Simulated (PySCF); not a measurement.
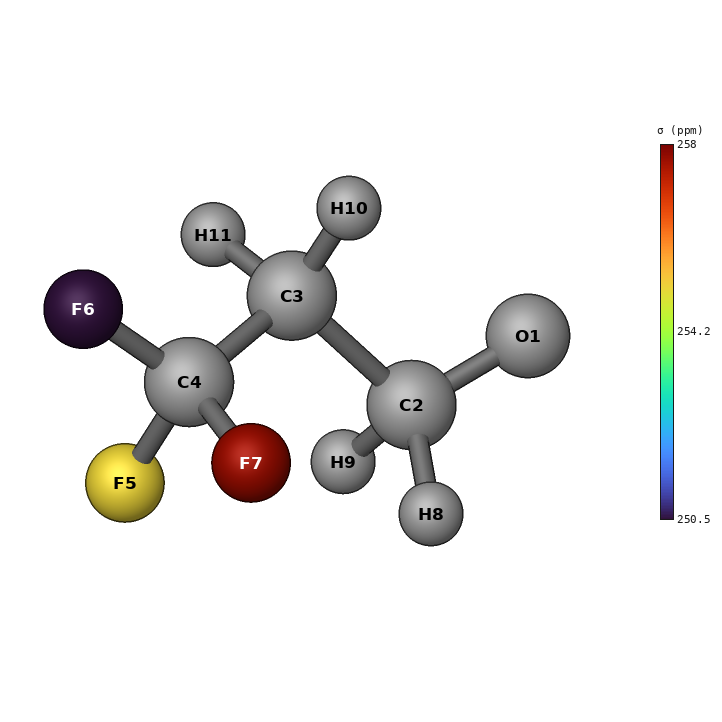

Atoms are coloured by their isotropic NMR shieldings (F only, the others grey). Charge −1, singlet. Geometry: a frame of a GFN2-xTB molecular-dynamics simulation, not a minimum. Properties computed with GIAO PBE0/pcSseg-1 NMR shielding, non-relativistic, gas phase (PySCF 2.14.0).

Give the isotropic NMR shieldings of the F atoms atom by atom.

```csv
atom,σ (ppm)
F5,255.1
F6,250.5
F7,257.7
```

Run time: the PBE0/pcSseg-1 NMR shielding run behind this (11 atoms in its input) needed 29 s of wall time on one thread (processor not recorded).
